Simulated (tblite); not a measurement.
## C3H8O2S: molecular dynamics (part 1 of 2)

C3H8O2S (ethyl methyl sulfone), computed with GFN2-xTB Langevin dynamics, gas phase (tblite 0.8.0).

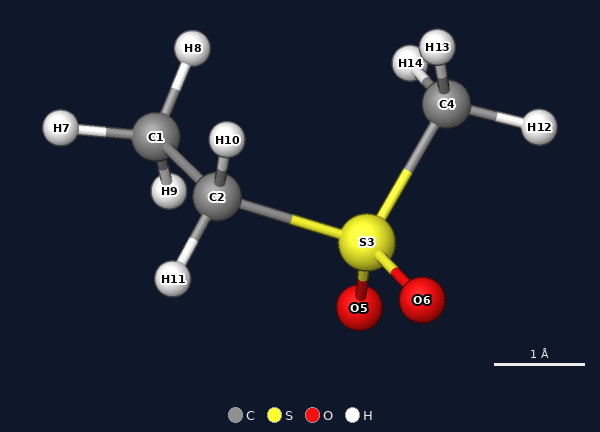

Figure 1. The input geometry (ball-and-stick view, seen at a tilt; atoms are numbered from 1 in the order of the input). Bond lengths as drawn: C–C 1.51 Å, C–H 1.08 to 1.09 Å, C–S 1.82 Å and O–S 1.44 Å.

**The input**
```
{"job": {"dt": 1.5, "steps": 8000, "equilibration": 400, "friction": 0.005, "h_mass": 4.0, "temperature": 220, "xc": "GFN2-xTB", "basis": "xTB", "kind": "md"}, "charge": 0, "multiplicity": 1}
C      1.631463    -0.452330     0.164161
C      0.822720     0.469748    -0.717037
S     -0.918978    -0.068755    -0.732002
C     -1.503667     0.180024     0.971423
O     -0.963911    -1.475739    -1.021705
O     -1.657709     0.817418    -1.589427
H      2.697932    -0.305871     0.006891
H      1.416290    -0.280513     1.216058
H      1.380359    -1.481492    -0.082997
H      0.826982     1.504898    -0.389118
H      1.137559     0.417749    -1.756321
H     -2.572537     0.007429     0.967299
H     -1.289466     1.200465     1.259391
H     -1.009746    -0.534921     1.614719
```

The first line tells a small driver script what to run in tblite; the rest is the geometry in Å.

Run as:
```bash
OMP_NUM_THREADS=1 python <driver script> task.json out
```

**Output**
```
t/fs     T/K   E - E0/eV
     0.0    239.1    -0.0000
   525.0    226.4     0.4836
  1050.0    236.0     0.2122
  1575.0    183.3     0.3121
  2100.0    299.3     0.2628
  2625.0    185.6     0.4610
  3150.0    201.4     0.5225
  3675.0    174.4     0.3715
  4200.0    237.8     0.2918
  4725.0    216.5     0.3647
  5250.0    182.0     0.3519
  5775.0    227.5     0.2422
  6300.0    214.3     0.3012
  6825.0    163.9     0.2581
  7350.0    207.3     0.2270
  7875.0    147.5     0.4839
  8400.0    323.2     0.3605
  8925.0    234.4     0.4626
  9450.0    241.5     0.2374
  9975.0    261.5     0.3017
 10500.0    169.4     0.4160
 11025.0    266.1     0.4239
 11550.0    216.4     0.4310
 12075.0    182.8     0.3512
 12600.0    215.8     0.2827
```

**Trajectory as extended XYZ (Å, eV, eV/Å), 25 frames, from step=0 to step=8400**
```
14
Properties=species:S:1:pos:R:3:forces:R:3 step=0 time_fs=0.0 energy=-594.71822 temperature=239.1
C     1.6315   -0.4523    0.1642    0.0010   0.0010  -0.0010
C     0.8227    0.4697   -0.7170   -0.0020   0.0000  -0.0010
S    -0.9190   -0.0688   -0.7320   -0.0010   0.0000  -0.0010
C    -1.5037    0.1800    0.9714    0.0010   0.0000  -0.0020
O    -0.9639   -1.4757   -1.0217    0.0000   0.0020  -0.0010
O    -1.6577    0.8174   -1.5894    0.0000  -0.0020   0.0000
H     2.6979   -0.3059    0.0069    0.0010  -0.0010   0.0000
H     1.4163   -0.2805    1.2161   -0.0010  -0.0020  -0.0010
H     1.3804   -1.4815   -0.0830    0.0000   0.0010   0.0030
H     0.8270    1.5049   -0.3891    0.0010  -0.0010   0.0000
H     1.1376    0.4177   -1.7563   -0.0010   0.0010   0.0010
H    -2.5725    0.0074    0.9673    0.0000   0.0000   0.0000
H    -1.2895    1.2005    1.2594    0.0000   0.0010   0.0020
H    -1.0097   -0.5349    1.6147    0.0010   0.0000   0.0010
14
Properties=species:S:1:pos:R:3:forces:R:3 step=350 time_fs=525.0 energy=-594.23462 temperature=226.4
C     1.4849   -0.9610    0.5201    0.7900  -1.2160   1.2310
C     0.6336   -0.2594   -0.4610    1.0330  -1.7120  -2.0630
S    -1.0302   -0.9226   -0.5242   -0.8350   2.3030   0.9470
C    -1.8024   -0.2117    1.0219    1.1770   1.5780  -1.7670
O    -1.0857   -2.3296   -0.5259    0.0900  -1.5540   0.0290
O    -1.6829   -0.1865   -1.5691   -0.1640  -0.2270  -0.4440
H     2.6136   -0.8743    0.4035   -1.5180  -0.0430  -0.1580
H     1.2384   -0.5940    1.5188    0.1990  -0.1380   0.0770
H     1.1838   -2.0512    0.4881    0.5780   1.0540   0.0210
H     0.4925    0.7582   -0.4080   -0.1730   2.1580   0.6710
H     1.0328   -0.4189   -1.4806   -0.2360  -0.1540   0.1890
H    -2.7581   -0.6145    1.1032   -1.3800  -0.3760   0.1280
H    -1.7805    0.8878    0.8379   -0.5050  -0.8630  -0.1580
H    -1.2314   -0.3242    1.8827    0.9440  -0.8100   1.2970
14
Properties=species:S:1:pos:R:3:forces:R:3 step=700 time_fs=1050.0 energy=-594.50602 temperature=236.0
C     1.3387   -1.1101    1.4901   -0.2520  -0.1510  -0.2250
C     0.8273   -0.4193    0.2098   -0.2810  -0.5000   0.5020
S    -0.8311   -1.1264   -0.2277    0.6470  -0.4380  -0.0830
C    -1.9025   -0.8556    1.2094    0.8930   0.2900   0.5520
O    -0.6948   -2.5516   -0.4066    0.1440   0.1620   0.3530
O    -1.3695   -0.4357   -1.3619   -0.0290   0.5340  -0.0220
H     2.4332   -1.0064    1.6450   -0.8030   0.2900  -0.0970
H     0.7743   -0.8015    2.3916    0.5040   0.0740  -0.5550
H     1.1608   -2.1935    1.3710   -0.0060   0.4430  -0.0810
H     0.7442    0.6625    0.1647   -0.1240  -0.0290   0.5890
H     1.4145   -0.6898   -0.6414    0.4870  -0.3670  -0.4420
H    -2.8612   -0.9461    0.7734   -0.9750   0.2810  -0.1230
H    -1.6951    0.1269    1.6865   -0.3040  -0.8630  -0.4550
H    -1.7468   -1.7024    1.8725    0.0990   0.2770   0.0870
14
Properties=species:S:1:pos:R:3:forces:R:3 step=1050 time_fs=1575.0 energy=-594.40615 temperature=183.3
C     2.0444   -1.1330    2.3234   -1.1850  -0.4210  -1.0820
C     1.6226   -0.7358    0.8805    0.8680   0.7740   0.7760
S     0.0456   -1.3265    0.3558   -1.4110  -0.1100   0.0370
C    -1.2777   -0.7491    1.4208   -0.0900   0.9690   0.6560
O     0.0505   -2.7374    0.5297    0.1400  -1.1430  -0.0100
O    -0.3149   -0.8189   -0.9369    0.5590   0.1880  -0.3490
H     3.0196   -0.7631    2.5894    0.1540   0.2540  -0.0540
H     1.2778   -0.7578    3.0252    0.5360  -0.1970  -0.2910
H     2.0713   -2.2347    2.3663   -0.1190   0.4810   0.0640
H     1.5899    0.3248    0.6902   -0.0440   0.5400   0.4110
H     2.2324   -1.1067    0.0787    0.6680  -0.5650  -0.0220
H    -2.0996   -1.3445    1.1048   -0.6630  -0.3110  -0.3450
H    -1.5194    0.3151    1.3074    0.2900  -0.4210  -0.1250
H    -1.1033   -0.9827    2.4544    0.2970  -0.0390   0.3330
14
Properties=species:S:1:pos:R:3:forces:R:3 step=1400 time_fs=2100.0 energy=-594.45542 temperature=299.3
C     1.4397   -1.6321    3.0328    1.7750  -0.2050  -0.1920
C     1.2851   -1.1300    1.5903   -0.3340  -0.8700   0.5250
S    -0.2097   -1.9561    0.9330    0.2770  -0.2340  -0.7010
C    -1.6012   -1.3432    1.8830   -0.5960   0.6270   0.2280
O    -0.1873   -3.3497    1.2873    0.3520  -0.2050  -0.5330
O    -0.3275   -1.5508   -0.4587   -0.1270  -0.4290   0.7890
H     2.4757   -1.3566    3.3827   -0.9820  -0.1880  -0.1470
H     0.7251   -1.1826    3.7066   -0.1370   0.0530  -0.0440
H     1.3848   -2.7482    3.1235   -0.1680   1.0500  -0.4480
H     1.0631   -0.0948    1.4792   -0.2610   0.8150   0.3600
H     2.1238   -1.2895    0.9105   -0.1090  -0.5810   0.3010
H    -2.4957   -1.4028    1.2541    0.2590  -0.3800   0.3180
H    -1.4436   -0.2940    2.0599    0.1030   0.3590   0.2340
H    -1.6758   -1.8964    2.8306   -0.0530   0.1880  -0.6900
14
Properties=species:S:1:pos:R:3:forces:R:3 step=1750 time_fs=2625.0 energy=-594.25724 temperature=185.6
C     1.8543   -1.0534    3.2789    0.0410   0.8180   1.9750
C     1.0777   -0.7279    2.0316    0.5880   1.2750  -0.1100
S    -0.2343   -1.9258    1.6601   -0.4440   0.5380  -1.3420
C    -1.5257   -1.8964    2.9262    1.7550  -0.8470   1.0870
O     0.3002   -3.2370    1.5928    0.7570  -1.1760   0.7290
O    -0.8003   -1.5162    0.4078   -0.4030   0.7070  -0.2600
H     2.8647   -0.5497    3.3922   -1.2210  -0.4270  -0.5080
H     1.2356   -0.6765    4.1724    0.9110  -0.6750  -1.0170
H     2.0246   -2.1176    3.4158   -0.1000  -0.0420  -0.2140
H     0.5990    0.2848    2.1909    0.4320  -1.1000  -0.6930
H     1.7342   -0.7438    1.1182   -0.8110   0.1030   0.8050
H    -2.3741   -2.4366    2.5515    0.0010  -0.3530   0.1400
H    -1.7896   -0.9079    3.1885   -0.1900   0.8750   0.1230
H    -0.9301   -2.3777    3.7598   -1.3140   0.3030  -0.7160
14
Properties=species:S:1:pos:R:3:forces:R:3 step=2100 time_fs=3150.0 energy=-594.19572 temperature=201.4
C     0.7398   -1.2076    2.9415    2.8040  -0.1890   1.5610
C     0.2425   -0.8931    1.6046   -1.5450   0.2530  -1.3340
S    -0.9253   -2.1980    1.0663    1.3920  -0.4960  -0.3910
C    -2.3779   -2.0238    2.1818    0.1470  -0.2370   0.1920
O    -0.1353   -3.4274    1.1936   -1.4380   0.7180   0.2080
O    -1.3585   -1.8573   -0.2678   -0.2040  -0.1520   0.3220
H     1.8020   -0.7179    3.0398   -1.9590  -0.5270   0.3410
H     0.0946   -0.9746    3.7906    0.1730   0.4480  -0.3100
H     0.9699   -2.2881    3.0559   -0.2700   0.4330  -0.4460
H    -0.3798    0.0210    1.4674    0.9360  -0.4000   0.2130
H     1.0151   -1.0274    0.8476   -0.1010   0.4740   0.0530
H    -2.9987   -2.9107    1.9351    0.0530   1.0750   0.1470
H    -2.7939   -0.9977    1.9476    0.2770  -1.6190   0.2940
H    -2.0366   -2.1202    3.2346   -0.2630   0.2200  -0.8490
14
Properties=species:S:1:pos:R:3:forces:R:3 step=2450 time_fs=3675.0 energy=-594.34671 temperature=174.4
C     0.3984   -0.8587    2.4053    0.0860  -1.7340   0.2260
C    -0.6268   -0.5908    1.3460   -0.8190  -0.2240  -0.3560
S    -1.2559   -2.2191    0.6138   -0.4550   0.3250   0.8220
C    -2.4949   -2.8874    1.7982   -1.6350  -0.4290   0.1820
O    -0.1670   -3.1387    0.6570    0.7320  -0.4390  -0.1240
O    -1.8792   -2.0020   -0.6641   -0.0540   0.2270   0.2690
H     1.2003   -0.1516    2.3477    0.3790   0.3230   0.0830
H     0.0062   -0.8754    3.4356    0.0620  -0.0260  -0.5450
H     0.8123   -1.8848    2.1548   -0.2320   1.0780   0.4880
H    -1.4997   -0.0013    1.7131    0.7410  -0.3700  -0.6850
H    -0.1146   -0.1990    0.4620   -0.5310   0.3190   0.1950
H    -3.2743   -3.5413    1.2665    1.3980   0.8820   0.6280
H    -3.0505   -2.0611    2.2548    0.1460   0.0060  -0.3930
H    -2.0588   -3.4298    2.6499    0.1810   0.0630  -0.7900
14
Properties=species:S:1:pos:R:3:forces:R:3 step=2800 time_fs=4200.0 energy=-594.42639 temperature=237.8
C     1.6657   -1.8107    1.8636    0.5040   0.5450  -0.6240
C     0.3120   -1.2159    1.5378    0.0860  -0.7540  -0.9070
S    -0.7154   -2.5900    0.7499    1.4190   0.3280   0.5940
C    -0.9617   -3.7212    2.1155   -1.2230   0.0490   0.9640
O    -0.0242   -3.3704   -0.2347    0.4470   0.3120  -0.3450
O    -1.9403   -1.9887    0.3695   -1.1700   0.4010  -0.2610
H     2.4430   -1.0179    1.9784   -0.6220  -0.5970   0.2170
H     1.6143   -2.4489    2.7423    0.1450   0.1400  -0.0670
H     1.9782   -2.4064    0.9938   -0.0920   0.0270   0.3340
H    -0.2560   -0.9225    2.4020   -0.1880   0.1380   0.1670
H     0.3486   -0.3982    0.8066    0.0310  -0.3320   0.2560
H    -0.8764   -3.1838    3.0756    0.3380  -0.5970  -0.5350
H    -0.4509   -4.6563    1.9906    0.8880   0.1750   0.1940
H    -1.9931   -4.0268    2.0260   -0.5630   0.1640   0.0120
14
Properties=species:S:1:pos:R:3:forces:R:3 step=3150 time_fs=4725.0 energy=-594.35349 temperature=216.5
C     1.1323   -2.2042    2.0870   -0.1760   1.1750  -0.0590
C     0.1770   -1.1223    1.5429   -0.4380  -2.3290   0.0370
S    -0.9613   -1.8869    0.2914    1.0260   0.7360   2.1300
C    -1.6414   -3.3642    0.9677   -1.1340  -1.4470  -0.6520
O    -0.1923   -2.1499   -0.8458    1.3370  -0.8000  -2.0720
O    -2.0225   -0.9719    0.1592   -1.7020   1.1740  -0.2520
H     2.0288   -1.7122    2.4467    0.1580  -0.0040   0.2110
H     0.6716   -2.7349    2.9089   -0.0750  -0.0790   0.0740
H     1.4419   -2.9044    1.3380   -0.0650  -0.2300  -0.5440
H    -0.4466   -0.7554    2.3299   -0.2390   0.4610   0.2370
H     0.5835   -0.3688    0.9248    0.7460   0.7320  -0.1580
H    -2.6094   -3.4482    0.4538    0.2390   0.0260   0.1310
H    -1.8415   -3.2440    1.9941   -0.1140   0.3320   1.0970
H    -1.1260   -4.3047    0.8143    0.4390   0.2540  -0.1790
14
Properties=species:S:1:pos:R:3:forces:R:3 step=3500 time_fs=5250.0 energy=-594.36635 temperature=182.0
C     1.3066   -2.0428    1.2287    0.0000   0.5240  -1.3180
C     0.3273   -0.9156    1.3848   -0.8670  -1.0620   1.2200
S    -1.3636   -1.6194    1.0668   -0.7480   0.5490  -0.7090
C    -1.7315   -2.8806    2.3368    1.2570  -0.4960   0.2120
O    -1.2792   -2.3901   -0.1646   -0.0790   0.7510   0.5810
O    -2.3305   -0.5208    1.1505    0.8940  -1.1980  -0.1140
H     2.2747   -1.6387    1.5228    0.2190  -0.4370  -0.4910
H     1.0568   -2.8569    1.8534   -0.0590  -0.8380   0.6400
H     1.2119   -2.3855    0.1554    0.6040   0.3070   1.2030
H     0.3347   -0.4487    2.3766   -0.1320  -0.1600  -0.2840
H     0.5096   -0.2180    0.6270   -0.0950   1.1750  -0.9080
H    -2.3833   -3.6477    1.9690   -0.2830  -0.0610  -0.6010
H    -2.1773   -2.4854    3.2197    0.0140   0.5220   0.4860
H    -0.7561   -3.3741    2.5371   -0.7250   0.4230   0.0820
14
Properties=species:S:1:pos:R:3:forces:R:3 step=3850 time_fs=5775.0 energy=-594.47604 temperature=227.5
C     1.4402   -1.9073    1.6441   -1.3630   1.5170   1.2650
C     0.4277   -0.7260    1.7423    0.0090  -0.7780  -0.0740
S    -1.2821   -1.4343    1.7041    0.5890   0.1980   0.6210
C    -1.3980   -2.6206    3.1197   -0.5700   0.4300   0.0780
O    -1.3798   -2.2582    0.5503   -0.0680  -0.5770  -0.8620
O    -2.2188   -0.3464    1.8015    0.0810  -0.1860   0.4010
H     2.4707   -1.5798    1.5634   -0.1210  -0.0030  -0.2090
H     1.2849   -2.3837    2.6153    0.4710  -0.4420  -0.3070
H     1.1057   -2.5317    0.8440    0.1430  -0.3490  -0.3810
H     0.4772   -0.1502    2.6529    0.2050  -0.0340   0.2990
H     0.4016   -0.0294    0.9230    0.2550   0.0390  -0.4570
H    -2.4333   -2.9502    3.1448    0.0330   0.1330  -0.0120
H    -1.1188   -2.2145    4.0770   -0.0370   0.4500   0.0820
H    -0.7813   -3.4673    2.9267    0.3730  -0.3990  -0.4440
14
Properties=species:S:1:pos:R:3:forces:R:3 step=4200 time_fs=6300.0 energy=-594.41697 temperature=214.3
C     0.6313   -1.4961    1.7333   -0.1220   0.8530   0.9680
C    -0.4471   -0.8658    2.5974   -0.4440   0.0470  -0.5220
S    -2.1048   -1.5127    2.1932    0.0520  -0.2000  -0.9760
C    -2.0625   -3.3130    2.6084   -1.1670   0.5830   2.1440
O    -2.2718   -1.2651    0.7751   -0.0660  -0.5100   0.4860
O    -3.0908   -0.9328    3.0613    0.1290   0.0090   0.1730
H     1.5744   -1.0236    1.9837    0.1870   0.5550  -0.4220
H     0.8228   -2.4975    2.0517   -0.4260  -0.9180  -0.3330
H     0.3459   -1.3536    0.7067    0.2090  -0.3180  -0.3000
H    -0.3252   -1.1076    3.6253    0.1950   0.2360   0.8260
H    -0.6049    0.2037    2.4002    0.3620  -0.3360   0.2690
H    -3.1364   -3.6335    2.7015    1.1830   0.2740  -0.2920
H    -1.6167   -3.3613    3.6420   -0.5240   0.1850  -0.9870
H    -1.4901   -3.9321    1.9869    0.4340  -0.4590  -1.0340
```

Run time: the tblite run behind this (14 atoms in its input) needed 42 s on one thread of Arm Neoverse V1, with a peak memory of 0.49 GiB. The host was shared, so the time is rough.
